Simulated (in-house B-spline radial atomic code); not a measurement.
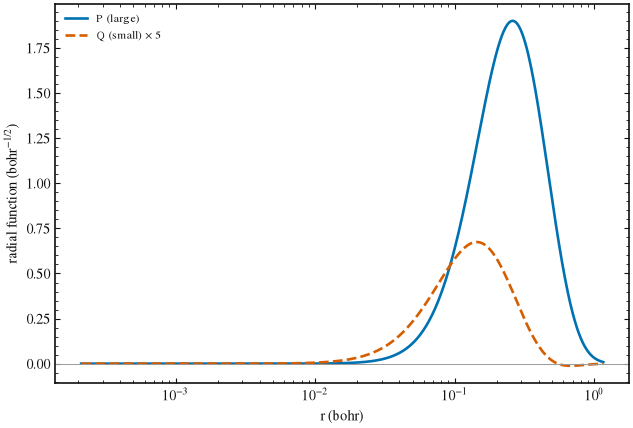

System: the Am³⁷⁺ ion, configuration [Ar] 3d10 4s2 4p5 4d10 4f13 (4p1/2: 1, 4p3/2: 4, 4f5/2: 5.5714, 4f7/2: 7.4286). The calculation used an in-house B-spline radial code at this level: Dirac-Hartree-Fock, average of configuration, Fermi nucleus, basis-set limit.

The plot shows the large and small radial components of one occupied spinor.

Question: Which spinor (n, l, j) is it?

Answer: It is 4f5/2. The spinor has κ = 3: the large component has l = 3 and 0 radial nodes, the small one has l = 2. The small component carries 0.30 % of the norm; ⟨r⟩ = 0.310 bohr and the eigenvalue is −1665 eV. The nodes of P give n − l − 1 and its extent picks the shell; Q has as many nodes as P for κ < 0 and one more for κ > 0.

Timing: the calculation behind this took 1.2 s of wall time on one thread (processor not recorded).
